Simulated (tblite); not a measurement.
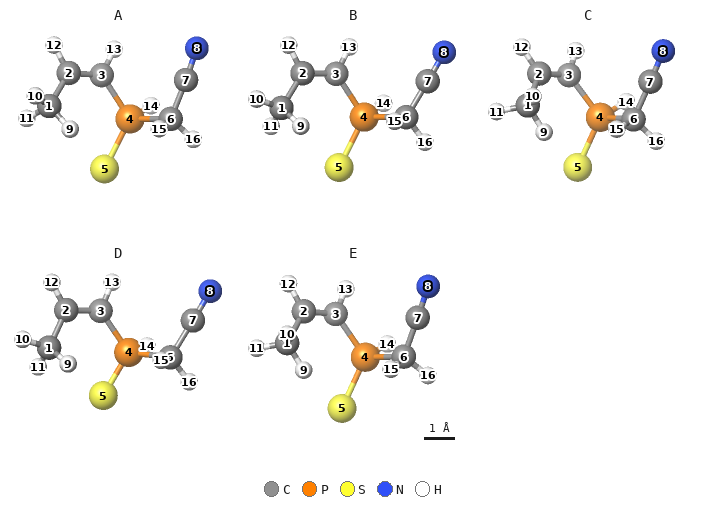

5 geometries from one relaxation of C$_{5}$H$_{8}$NPS, in shuffled order. Style: ball-and-stick. Shown at a tilt.

The calculation used GFN2-xTB geometry optimisation, gas phase in tblite 0.8.0. 

### Put them in the order of the run, from the start to the converged end.

D, B, A, E, C. They are steps 0, 43, 76, 102, 155, at +1.956 eV, +0.067 eV, +0.044 eV, +0.020 eV relative to the last. The energy falls by 1.956 eV in 155 geometry steps. The atom that moves furthest after the best rigid fit is H10 (1.56 Å). By element the largest moves are H 1.56 Å, N 0.96 Å, S 0.73 Å, C 0.63 Å, P 0.34 Å. Some distances before and after: P4–S5 1.717 → 1.934 Å, C3–P4 1.749 → 1.811 Å, C6–C7 1.488 → 1.432 Å, P4–C6 1.834 → 1.866 Å. Among the angles between lasting bonds that change: S5–P4–H14 105.8° → 115.1°, C3–P4–H14 107.1° → 99.5°, C1–C2–C3 118.7° → 125.2°. Groups turn about C1–C2 by about 60°, C3–P4 by about 35°. The run took 1.8 s on 1 thread of Arm Neoverse N1 (shared host).
